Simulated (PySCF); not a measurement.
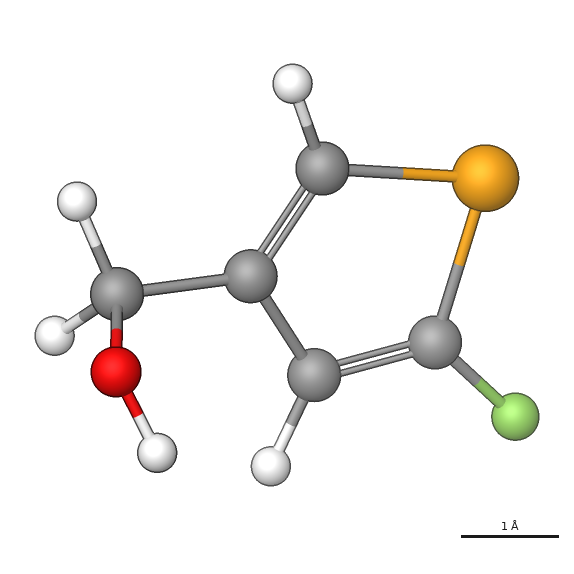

Multiple sticks mark multiple bonds (one Kekulé form). Colours: oxygen red, carbon grey, selenium orange, fluorine green, hydrogen white.

Computed geometry: GFN2-xTB optimisation. No frequency run is at hand to confirm it as a minimum.

Question: Give the formula.

Answer: C₅H₅FOSe, 13 atoms: 5 carbon, 5 hydrogen, 1 fluorine, 1 oxygen and 1 selenium.

Question: Does it have rings?

Answer: Independent rings (smallest set): 1 of 5 members, 1 of them aromatic.

Question: Give a SMILES string for it.

Answer: OCc1c[se]c(F)c1

Question: How many bonds of each kind are drawn?

Answer: 4 C–C, 4 C–H, 2 C–Se, 1 C–O, 1 C–F, 1 O–H.

Question: Which point group does it belong to?

Answer: C1.

More results for the same structure follow; atom numbers are the same in all pictures, views and colours differ.

**Electronic properties**

No frequency run is at hand to confirm it as a minimum. Level of theory: B3LYP/pcJ-1 (pcSseg-1 on Se), gas phase (PySCF 2.14.0).

Question: What is the HOMO energy (Kohn–Sham orbital)?

Answer: −6.63 eV.

Question: What is the LUMO energy (Kohn–Sham orbital)?

Answer: −0.94 eV.

Question: Estimate the dipole moment.

Answer: 0.73 D.

**Spin–spin coupling**

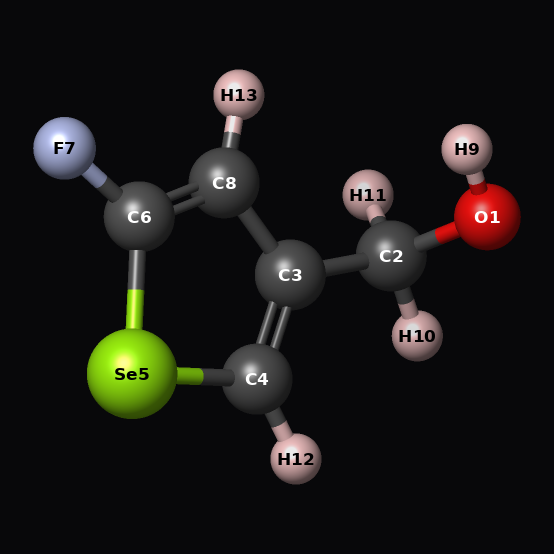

No frequency run is at hand to confirm it as a minimum. Properties computed with B3LYP/pcJ-1 (pcSseg-1 on Se) indirect spin-spin coupling, non-relativistic, gas phase (PySCF 2.14.0). Isotopes: 13C, 19F, 1H, 17O.

Give the spin–spin coupling constants of these pairs, with the number of bonds between them: C6/F7, F7/C8, C3/F7, C4/F7, F7/H13.

```json
{"pair": "C6, F7", "bonds apart": "1", "J (Hz)": "−390.1"}
{"pair": "F7, C8", "bonds apart": "2", "J (Hz)": "5.5"}
{"pair": "C3, F7", "bonds apart": "3", "J (Hz)": "0.6"}
{"pair": "C4, F7", "bonds apart": "3", "J (Hz)": "4.0"}
{"pair": "F7, H13", "bonds apart": "3", "J (Hz)": "4.5"}
```

Density functionals are unreliable for couplings to fluorine, so those rows may be far off.

**Quadrupole coupling**

No frequency run is at hand to confirm it as a minimum. Electric field gradients from the ground-state density, B3LYP/pcJ-1 (pcSseg-1 on Se) (PySCF 2.14.0), non-relativistic apart from any core potentials.

Give the largest field-gradient component, the quadrupole coupling constant and the asymmetry for 17O at O1 (Q = −25.6 mb), 2H at H9 (Q = 2.86 mb), 2H at H10 (Q = 2.86 mb).

```csv
atom,V_zz (a.u.),e²qQ/h (MHz),η
O1,−2.015,12.12,0.90
H9,0.451,0.303,0.16
H10,0.287,0.193,0.04
```

The geometry is semi-empirical. Around Se such bond lengths and angles can be off by a tenth of an ångström or more and by several degrees, and values that hang on the shape move with them.

The PySCF run behind this (13 atoms in its input) took 2.8 min of wall time on one thread (processor not recorded).
